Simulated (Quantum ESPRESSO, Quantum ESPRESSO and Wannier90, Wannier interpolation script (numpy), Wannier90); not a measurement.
# Spin Hall response of honeycomb sheet of SnPb

Wanted: a Wannier model of honeycomb sheet of SnPb with spin–orbit coupling and its spin Hall conductivity.

Program: Quantum ESPRESSO and Wannier90. Level of theory: PBE, plane waves, spinors with spin–orbit coupling; Wannier interpolation. Results are calculated unless marked as measured.

### 1. Starting point

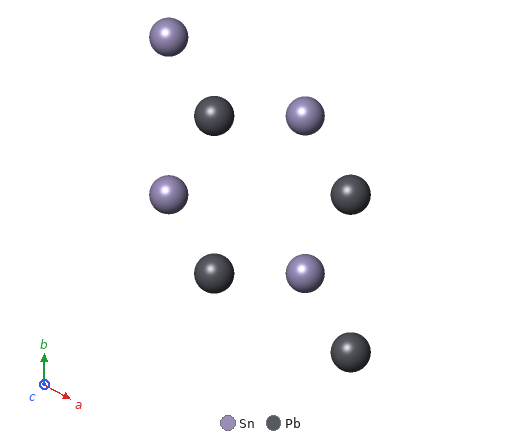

Start, viewed from above; tin purple, lead dark grey. 2×2×1 cells are drawn.

The cell holds 2 atoms: 1 Sn and 1 Pb. Its edges and angles: a = 4.826 Å, b = 4.826 Å, c = 13.600 Å, α = 90.0°, β = 90.0°, γ = 120.0°. own sheet built from covalent radii, 13 A of vacuum; start for a relaxation. Vacuum lies along c.

 

### 2. Coarse relaxation

The built sheet is only a guess, so atoms and in-plane cell are relaxed first, cheaply: no spin–orbit coupling and a coarse mesh. The height of the cell is held.

Contents of relax.in:

```
&control
  calculation = 'vc-relax', prefix = 'w', outdir = './tmp', pseudo_dir = './pseudo', forc_conv_thr = 2e-03, etot_conv_thr = 1e-5, nstep = 45
/
&system
  ibrav = 0, nat = 2, ntyp = 2
  ecutwfc = 65
  occupations = 'smearing', smearing = 'fd', degauss = 0.003675
/
&electrons
  conv_thr = 1e-09, mixing_beta = 0.4, electron_maxstep = 100
/
&ions
/
&cell
  cell_dofree = '2Dxy', press_conv_thr = 2.0
/
CELL_PARAMETERS angstrom
 4.8257120000 0.0000000000 0.0000000000
 -2.4128560000 4.1791900000 0.0000000000
 0.0000000000 0.0000000000 13.6000000000
ATOMIC_SPECIES
 Sn 1.0 Sn.upf
 Pb 1.0 Pb.upf
ATOMIC_POSITIONS crystal
 Sn 0.3333333300 0.6666666700 0.5220588200
 Pb 0.6666666700 0.3333333300 0.4779411800
K_POINTS automatic
 4 4 1 0 0 0
```

Command:

```console
$ OMP_NUM_THREADS=1 mpirun -n 4 pw.x -nk 4 -in relax.in > relax.out
```

What it wrote:

```text
[excerpt: banner, timings and solver notes left out]
Program PWSCF v.7.5 starts
     bravais-lattice index     =            0
     lattice parameter (alat)  =       9.1193  a.u.
     unit-cell volume          =    1850.9259 (a.u.)^3
     number of atoms/cell      =            2
     number of atomic types    =            2
     number of electrons       =        28.00
     number of Kohn-Sham states=           18
[...]
Called by electrons:
     Called by c_bands:
     Called by *egterg:
     Called by h_psi:
                                        0.00s GPU  (     465 calls)
     General routines
     Parallel routines
=------------------------------------------------------------------------------=
   JOB DONE.
=------------------------------------------------------------------------------=
=------------------------------------------------------------------------------=
   JOB DONE.
=------------------------------------------------------------------------------=
[key lines of the parts left out:]
!    total energy              =    -298.29864004 Ry
the Fermi energy is    -1.1292 ev
convergence has been achieved in  11 iterations
```

Wall time 67 s (4 MPI ranks of Arm Neoverse V2, shared host).

Over 13 geometries the lattice constant goes from 4.826 to 4.840 Å and the thickness between the outer atoms from 0.60 to 0.86 Å; the total force ends at 0.0034 eV/Å.

### 3. Relaxation

A finer mesh and a tighter force limit finish the relaxation; a new start also renews the basis for the changed cell.

Contents of relax.in:

```
&control
  calculation = 'vc-relax', prefix = 'w', outdir = './tmp', pseudo_dir = './pseudo', forc_conv_thr = 4e-04, etot_conv_thr = 1e-5, nstep = 45
/
&system
  ibrav = 0, nat = 2, ntyp = 2
  ecutwfc = 65
  occupations = 'smearing', smearing = 'fd', degauss = 0.003675
/
&electrons
  conv_thr = 1e-09, mixing_beta = 0.4, electron_maxstep = 100
/
&ions
/
&cell
  cell_dofree = '2Dxy', press_conv_thr = 0.5
/
CELL_PARAMETERS angstrom
 4.8396478298 0.0000000000 0.0000000000
 -2.4198239149 4.1912579660 0.0000000000
 0.0000000000 0.0000000000 13.6000000000
ATOMIC_SPECIES
 Sn 1.0 Sn.upf
 Pb 1.0 Pb.upf
ATOMIC_POSITIONS crystal
 Sn 0.3333333333 0.6666666667 0.5317542801
 Pb 0.6666666667 0.3333333333 0.4682457199
K_POINTS automatic
 5 5 1 0 0 0
```

What it wrote:

```text
[excerpt: banner, timings and solver notes left out]
[banner, memory and clock lines left out]
     bravais-lattice index     =            0
     lattice parameter (alat)  =       9.1456  a.u.
     unit-cell volume          =    1861.6313 (a.u.)^3
     number of atoms/cell      =            2
     number of atomic types    =            2
     number of electrons       =        28.00
     number of Kohn-Sham states=           18
[...]
total   stress  (Ry/bohr**3)                   (kbar)     P=       -0.66
  -0.00000358  -0.00000000  -0.00000000           -0.53       -0.00       -0.00
  -0.00000000  -0.00000358  -0.00000000           -0.00       -0.53       -0.00
   0.00000000   0.00000000  -0.00000620            0.00        0.00       -0.91
     XML data file, charge density, pseudopotentials, collected wavefunctions
                                        0.00s GPU  (     412 calls)
                                        0.00s GPU  (     412 calls)
[key lines of the parts left out:]
!    total energy              =    -298.30034025 Ry
the Fermi energy is    -1.1014 ev
convergence has been achieved in  11 iterations
```

Wall time 49 s (4 MPI ranks).

Over 6 geometries the lattice constant goes from 4.840 to 4.834 Å and the thickness between the outer atoms from 0.86 to 0.87 Å; the total force ends at 0.0094 eV/Å.

### 4. SCF on spinors

Without spin–orbit coupling the spin Hall conductivity of a non-magnetic crystal vanishes, so the run uses two-component states. It also sets the energy scale for the windows of the Wannier step.

Contents of scf.in:

```
&control
  calculation = 'scf', prefix = 'w', outdir = './tmp', pseudo_dir = './pseudo'
/
&system
  ibrav = 0, nat = 2, ntyp = 2
  ecutwfc = 61
  occupations = 'smearing', smearing = 'fd', degauss = 0.003675
  nbnd = 39
  noncolin = .true., lspinorb = .true.
/
&electrons
  conv_thr = 1e-09, mixing_beta = 0.4, mixing_mode = 'plain', electron_maxstep = 100
/
CELL_PARAMETERS angstrom
 4.83378872 0.00000000 0.00000000
 -2.41689436 4.18618383 0.00000000
 0.00000000 0.00000000 13.60000000
ATOMIC_SPECIES
 Sn 1.0 Sn.upf
 Pb 1.0 Pb.upf
ATOMIC_POSITIONS crystal
 Sn 0.33333333 0.66666667 0.53211437
 Pb 0.66666667 0.33333333 0.46788563
K_POINTS automatic
 5 5 1 0 0 0
```

Command:

```console
$ OMP_NUM_THREADS=1 mpirun -n 4 pw.x -nk 4 -in scf.in > scf.out
```

What it wrote:

```text
[excerpt: banner, timings and solver notes left out]
[banner, memory and clock lines left out]
     bravais-lattice index     =            0
     lattice parameter (alat)  =       9.1345  a.u.
     unit-cell volume          =    1857.1264 (a.u.)^3
     number of atoms/cell      =            2
     number of atomic types    =            2
     number of electrons       =        28.00
     number of Kohn-Sham states=           39
     kinetic-energy cutoff     =      61.0000  Ry
     charge density cutoff     =     244.0000  Ry
     scf convergence threshold =      1.0E-09
     mixing beta               =       0.4000
     number of iterations used =            8  plain     mixing
     Exchange-correlation= PBE
                           (   1   4   3   4   0   0   0)
     Non magnetic calculation with spin-orbit
     celldm(1)=   9.134537  celldm(2)=   0.000000  celldm(3)=   0.000000
     celldm(4)=   0.000000  celldm(5)=   0.000000  celldm(6)=   0.000000
     crystal axes: (cart. coord. in units of alat)
               a(1) = (   1.000000   0.000000   0.000000 )
               a(2) = (  -0.500000   0.866025   0.000000 )
               a(3) = (   0.000000   0.000000   2.813528 )
     reciprocal axes: (cart. coord. in units 2 pi/alat)
               b(1) = (  1.000000  0.577350 -0.000000 )
               b(2) = (  0.000000  1.154701  0.000000 )
               b(3) = (  0.000000 -0.000000  0.355426 )
     PseudoPot. # 1 for Sn read from file:
     ./pseudo/Sn.upf
     Pseudo is Norm-conserving + core correction, Zval = 14.0
     Generated using ONCVPSP code by D. R. Hamann
     PseudoPot. # 2 for Pb read from file:
     ./pseudo/Pb.upf
     Pseudo is Norm-conserving + core correction, Zval = 14.0
     Generated using ONCVPSP code by D. R. Hamann
     atomic species   valence    mass     pseudopotential
     Sn               14.00     1.00000     Sn( 1.00)
     Pb               14.00     1.00000     Pb( 1.00)
      6 Sym. Ops. (no inversion) found
   Cartesian axes
     site n.     atom                  positions (alat units)
         1        Sn     tau(   1) = (  -0.0000000   0.5773503   1.4971187  )
         2        Pb     tau(   2) = (   0.5000000   0.2886751   1.3164093  )
     number of k points=     5  Fermi-Dirac smearing, width (Ry)=  0.0037
                       cart. coord. in units 2pi/alat
        k(    1) = (   0.0000000   0.0000000   0.0000000), wk =   0.0400000
        k(    2) = (   0.0000000   0.2309401   0.0000000), wk =   0.2400000
[... cut ...]
     total energy              =    -297.93970239 Ry
     estimated scf accuracy    <          6.1E-09 Ry
     iteration #  9     ecut=    61.00 Ry     beta= 0.40
     End of self-consistent calculation
          k = 0.0000 0.0000 0.0000 ( 14895 PWs)   bands (ev):
   -22.8964 -22.8964 -22.8715 -22.8715 -21.8635 -21.8635 -21.8507 -21.8507
   -21.8315 -21.8315 -18.9881 -18.9881 -18.9690 -18.9690 -16.4386 -16.4386
   -16.4079 -16.4079 -16.4069 -16.4069 -10.6162 -10.6162  -4.9091  -4.9091
    -1.8147  -1.8147  -1.1360  -1.1360  -0.7241  -0.7241   1.1000   1.1000
     1.9775   1.9775   2.5640   2.5640   3.0993   3.0994   3.3884
          k = 0.0000 0.2309 0.0000 ( 14968 PWs)   bands (ev):
   -22.8967 -22.8964 -22.8719 -22.8719 -21.8647 -21.8643 -21.8505 -21.8504
   -21.8316 -21.8314 -18.9908 -18.9869 -18.9668 -18.9660 -16.4445 -16.4297
   -16.4125 -16.4106 -16.4043 -16.3980 -10.3223 -10.3191  -5.6652  -5.6043
    -2.6839  -2.2106  -1.8104  -1.5755   0.1409   0.2426   0.9254   1.0867
     2.2132   2.3373   3.0832   3.2320   3.3691   3.4172   3.7074
          k = 0.0000 0.4619 0.0000 ( 14962 PWs)   bands (ev):
   -22.8966 -22.8964 -22.8721 -22.8721 -21.8659 -21.8654 -21.8495 -21.8494
   -21.8317 -21.8315 -18.9887 -18.9867 -18.9649 -18.9641 -16.4407 -16.4309
   -16.4144 -16.4131 -16.3966 -16.3921  -9.5833  -9.5790  -7.1091  -7.0996
    -2.5688  -2.3828  -2.0335  -1.9690  -0.2632  -0.1595   0.5611   0.5786
     3.1741   3.2184   4.1041   4.1462   4.3755   4.3988   4.7639
          k = 0.2000 0.3464 0.0000 ( 14939 PWs)   bands (ev):
   -22.8968 -22.8962 -22.8725 -22.8712 -21.8657 -21.8651 -21.8508 -21.8484
   -21.8334 -21.8293 -18.9899 -18.9865 -18.9720 -18.9570 -16.4456 -16.4241
   -16.4184 -16.4089 -16.4032 -16.3899  -9.7817  -9.7762  -6.7567  -6.6860
    -3.0222  -2.5688  -2.1520  -1.9242   0.0943   0.2604   1.4121   1.7552
     2.4049   2.6262   3.4696   3.5811   3.6763   3.6929   4.4099
          k = 0.2000 0.5774 0.0000 ( 14930 PWs)   bands (ev):
   -22.8968 -22.8959 -22.8731 -22.8710 -21.8660 -21.8659 -21.8507 -21.8473
   -21.8349 -21.8281 -18.9872 -18.9862 -18.9773 -18.9516 -16.4443 -16.4253
   -16.4193 -16.4093 -16.4016 -16.3845  -9.1927  -9.1794  -7.6464  -7.5578
    -3.4827  -3.0642  -1.6327  -1.3414  -0.6029  -0.5330   1.7456   2.0574
     3.0274   3.1656   3.7058   3.9176   4.4992   4.5192   4.7463
     the Fermi energy is    -0.9362 ev
!    total energy              =    -297.93970240 Ry
     estimated scf accuracy    <          8.5E-10 Ry
     smearing contrib. (-TS)   =      -0.00006205 Ry
     internal energy E=F+TS    =    -297.93964034 Ry
     The total energy is F=E-TS. E is the sum of the following terms:
     one-electron contribution =    -510.29832046 Ry
     hartree contribution      =     262.83511306 Ry
     xc contribution           =     -83.65337892 Ry
     ewald contribution        =      33.17694598 Ry
     convergence has been achieved in   9 iterations
     XML data file, charge density, pseudopotentials, collected wavefunctions
                                        0.00s GPU  (     103 calls)
                                        0.00s GPU  (     103 calls)
```

Elapsed: 33 s, on 4 MPI ranks.

This step gave:

```yaml
fermi_energy: -0.9362 eV
```

The run, held to time reversal, converged; its Fermi energy lies at -0.94 eV on this program's zero.

### 5. Reference path

A path that lies mostly off the mesh serves as the test of the interpolation.

Contents of bands.in:

```
&control
  calculation = 'bands', prefix = 'w', outdir = './tmp', pseudo_dir = './pseudo', verbosity = 'low'
/
&system
  ibrav = 0, nat = 2, ntyp = 2
  ecutwfc = 61
  occupations = 'smearing', smearing = 'fd', degauss = 0.003675
  nbnd = 39
  noncolin = .true., lspinorb = .true.
/
&electrons
  conv_thr = 1e-09, mixing_beta = 0.4, mixing_mode = 'plain', electron_maxstep = 100, diago_full_acc = .true.
/
CELL_PARAMETERS angstrom
 4.83378872 0.00000000 0.00000000
 -2.41689436 4.18618383 0.00000000
 0.00000000 0.00000000 13.60000000
ATOMIC_SPECIES
 Sn 1.0 Sn.upf
 Pb 1.0 Pb.upf
ATOMIC_POSITIONS crystal
 Sn 0.33333333 0.66666667 0.53211437
 Pb 0.66666667 0.33333333 0.46788563
K_POINTS crystal_b
4
 0.00000000 0.00000000 0.00000000 10
 0.50000000 0.00000000 0.00000000 10
 0.33333333 0.33333333 0.00000000 10
 0.00000000 0.00000000 0.00000000 10
```

Command:

```console
$ OMP_NUM_THREADS=1 mpirun -n 4 pw.x -nk 4 -in bands.in > bands.out
```

What it wrote:

```text
[excerpt: banner, timings and solver notes left out]
[banner, memory and clock lines left out]
     bravais-lattice index     =            0
     lattice parameter (alat)  =       9.1345  a.u.
     unit-cell volume          =    1857.1264 (a.u.)^3
     number of atoms/cell      =            2
     number of atomic types    =            2
     number of electrons       =        28.00
     number of Kohn-Sham states=           39
     kinetic-energy cutoff     =      61.0000  Ry
     charge density cutoff     =     244.0000  Ry
     Exchange-correlation= PBE
[...]
1.9683   2.0305   2.5343   2.5912   3.1143   3.1449   3.4138
          k = 0.0000 0.0000 0.0000 ( 14895 PWs)   bands (ev):
   -22.8965 -22.8965 -22.8715 -22.8715 -21.8636 -21.8636 -21.8507 -21.8507
   -21.8315 -21.8315 -18.9880 -18.9880 -18.9689 -18.9689 -16.4385 -16.4385
   -16.4078 -16.4078 -16.4068 -16.4068 -10.6162 -10.6162  -4.9091  -4.9091
    -1.8147  -1.8147  -1.1360  -1.1360  -0.7241  -0.7241   1.1000   1.1000
     1.9775   1.9775   2.5640   2.5640   3.0993   3.0993   3.3884
     XML data file, pseudopotentials, collected wavefunctions
                                        0.00s GPU  (     686 calls)
                                        0.00s GPU  (     686 calls)
```

Run time: 2.2 min. Hardware: 4 MPI ranks.

### 6. States on the Wannier mesh

This interface needs every point of a uniform mesh, without symmetry, and many empty states for the outer window.

Contents of nscf.in:

```
&control
  calculation = 'nscf', prefix = 'w', outdir = './tmp', pseudo_dir = './pseudo', verbosity = 'low'
/
&system
  ibrav = 0, nat = 2, ntyp = 2
  ecutwfc = 61
  occupations = 'smearing', smearing = 'fd', degauss = 0.003675
  nbnd = 74
  noncolin = .true., lspinorb = .true.
  nosym = .true., noinv = .true.
/
&electrons
  conv_thr = 1e-09, mixing_beta = 0.4, mixing_mode = 'plain', electron_maxstep = 100, diago_full_acc = .true.
/
CELL_PARAMETERS angstrom
 4.83378872 0.00000000 0.00000000
 -2.41689436 4.18618383 0.00000000
 0.00000000 0.00000000 13.60000000
ATOMIC_SPECIES
 Sn 1.0 Sn.upf
 Pb 1.0 Pb.upf
ATOMIC_POSITIONS crystal
 Sn 0.33333333 0.66666667 0.53211437
 Pb 0.66666667 0.33333333 0.46788563
K_POINTS crystal
16
 0.0000000000 0.0000000000 0.0000000000 0.06250000
 0.0000000000 0.2500000000 0.0000000000 0.06250000
 0.0000000000 0.5000000000 0.0000000000 0.06250000
 ... (the rest of the uniform mesh)
```

Command:

```console
$ OMP_NUM_THREADS=1 mpirun -n 4 pw.x -nk 4 -in nscf.in > nscf.out
```

What it wrote:

```text
[excerpt: banner, timings and solver notes left out]
[banner, memory and clock lines left out]
     bravais-lattice index     =            0
     lattice parameter (alat)  =       9.1345  a.u.
     unit-cell volume          =    1857.1264 (a.u.)^3
     number of atoms/cell      =            2
     number of atomic types    =            2
     number of electrons       =        28.00
     number of Kohn-Sham states=           74
     kinetic-energy cutoff     =      61.0000  Ry
     charge density cutoff     =     244.0000  Ry
[...]
5.2681   5.2793   5.4501   5.4565   5.8976   5.9386   6.7758   6.8718
     6.9920   7.0671   7.2151   7.2748   7.3415   7.3763   7.8552   7.9153
     8.0484   8.2607   8.6023   8.6281   8.9200   9.0348   9.2590   9.3129
     9.5042   9.5513  10.6190  10.6492  10.7082  10.7350  11.1926  11.2073
    11.2939  11.2958
     the Fermi energy is    -0.9301 ev
     (compare with:    -0.9362 eV, computed in scf)
     XML data file, pseudopotentials, collected wavefunctions
                                        0.00s GPU  (     278 calls)
                                        0.00s GPU  (     278 calls)
```

It took 2.6 min on 4 MPI ranks.

### 7. The interface to Wannier90

Overlaps between neighbouring points give spreads and the position operator; the spin matrices serve the spin current.

Contents of pw2wan.in:

```
&inputpp
  outdir = './tmp', prefix = 'w', seedname = 'w'
  write_mmn = .true., write_amn = .true., write_spn = .true., spn_formatted = .true.
/
```

Command:

```console
$ OMP_NUM_THREADS=1 mpirun -n 4 pw2wannier90.x -in pw2wan.in > pw2wannier90.out
```

What it wrote:

```text
[excerpt: banner, timings and solver notes left out]
[banner, memory and clock lines left out]
     Reading nscf_save data
     ./tmp/w.save/
     IMPORTANT: XC functional enforced from input :
     Exchange-correlation= PBE
                           (   1   4   3   4   0   0   0)
     Any further DFT definition will be discarded
     Please, verify this is what you really want
     Reading collected, re-writing distributed wavefunctions
      Spin CASE ( non-collinear )
  Wannier mode is: standalone
  -----------------
  *** Reading nnkp
  -----------------
[...]
-0.000005    0.577353    1.497106  1  1  1    1.000000
[... cut ...]
  *** Compute  A projections
  Number of local k points =       16
  AMN calculated
  ---------------
  *** Compute  M
  ---------------
  Number of local k points =       16
  MMN calculated
  ------------------
  *** Compute  Spin
  ------------------
  Number of local k points =       16
  SPIN calculated
  *** Orbital terms are not computed
  *** SHC terms are not computed
  ----------------
  *** Write bands
  ----------------
  *** Plot info is not printed
  *** Parity info is not printed
  ------------
  *** Stop pp
  ------------
     Internal routines:
     Internal routines:
```

Elapsed: 19 s, on 4 MPI ranks.

[end of part 1 of 3]

[Logs and program files are shortened in this print: banners, set-up blocks, solver, clock and traceback lines can be left out without a mark of their own.]

[Logs are printed without paths, hosts, clocks, repeated set-up lines and the standing remarks that a program may print on its own settings, such as how far it seeks lower states.]

[Hosts, paths, dates, database ids (printed as entryN), source tags and the programs' standing remarks are cut or masked in the printed files.]

[Where a cell is said to come from a database of computed structures, the database is the Materials Project.]

[Lattice constants of own cells that a recipe calls measured were typed without a cited source.]
